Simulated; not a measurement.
# Abstraction of Br: C3H5Br + CF3 → C3H5 + CBrF3

Species: C3H5Br `C=CCBr`, singlet; CF3 (trifluoromethyl radical) `F[C](F)F`, doublet; C3H5 `[CH2]C=C`, doublet; CBrF3 (bromofluoroform) `FC(F)(F)Br`, singlet. A radical takes Br: the energy is the difference in strength between two C–Br bonds in different surroundings.

Shapes, held fixed at every level: PBE0-D4/def2-TZVP. Flexible molecules stand in one conformer, not always the lowest. Programs: an electronic-structure code. The zero-point and thermal change to 298 K, harmonic and unscaled (PBE0-D4/def2-TZVP), is -7.0 kJ/mol.

| level | kind | ΔH(298 K) (kJ/mol) | core time (sum over the molecules) |
| --- | --- | --- | --- |
| HF/def2-SVP | Hartree–Fock | -67.7 | – |
| HF/def2-TZVPP | Hartree–Fock | -63.3 | – |
| SPW92/def2-TZVPP | LDA | -69.8 | 10 s |
| PBE-D4/def2-TZVPP | GGA | -61.4 | 18 s |
| B3LYP-D4/def2-TZVPP | global hybrid | -60.8 | 29 s |
| PBE0-D4/def2-TZVPP | global hybrid | -60.1 | 24 s |
| wB97M-V/def2-TZVPP | range-separated hybrid | -66.8 | 81 s |
| B2PLYP/def2-TZVPP | double hybrid | -54.4 | 42 s |

B2PLYP/def2-TZVPP gives ΔH(298 K) = -54.4 kJ/mol; the levels span -69.8 to -54.4. The median of the levels is -62.4. No measured value is set beside it here. Spin contamination: C3H5 (⟨S²⟩ up to 0.95). Open shells run unrestricted. Relativity is left out for Br. Outer-core shells of Br are correlated, in sets that cover them unevenly. B2PLYP/def2-TZVPP lies outside the range of all other levels here, so it shouldn't be taken on trust. Core time is wall time times threads, on shared x86 and Arm servers, and rough.

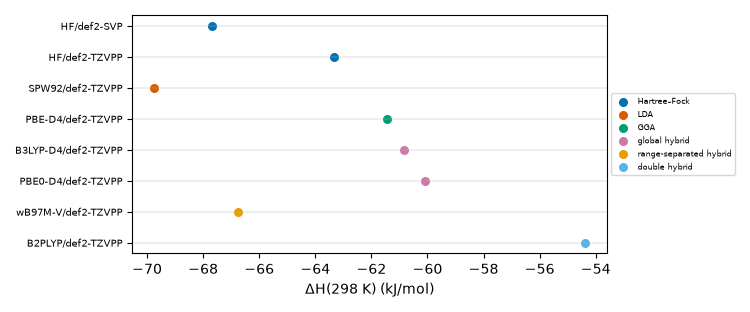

The values of the table, level by level.

Timing: 36 timed runs behind this (inputs of 4 to 9 atoms) took 0.7 to 72 s of wall time each (median 2.6 s), on 2 to 4 threads of Arm Neoverse V2 or Intel Xeon Platinum 8488C (where recorded). For example: PBE-D4/def2-TZVPP single point (4 runs), 1.1 to 2.4 s each; PBE0-D4/def2-TZVPP single point (4 runs), 1.4 to 2.5 s each; wB97M-V/def2-TZVPP single point (4 runs), 5 to 9 s each; PBE0-D4/def2-TZVP vibrational analysis (4 runs), 20 to 70 s each. Each time covers all that its run computed. Some hosts were shared, and the program was a development build.
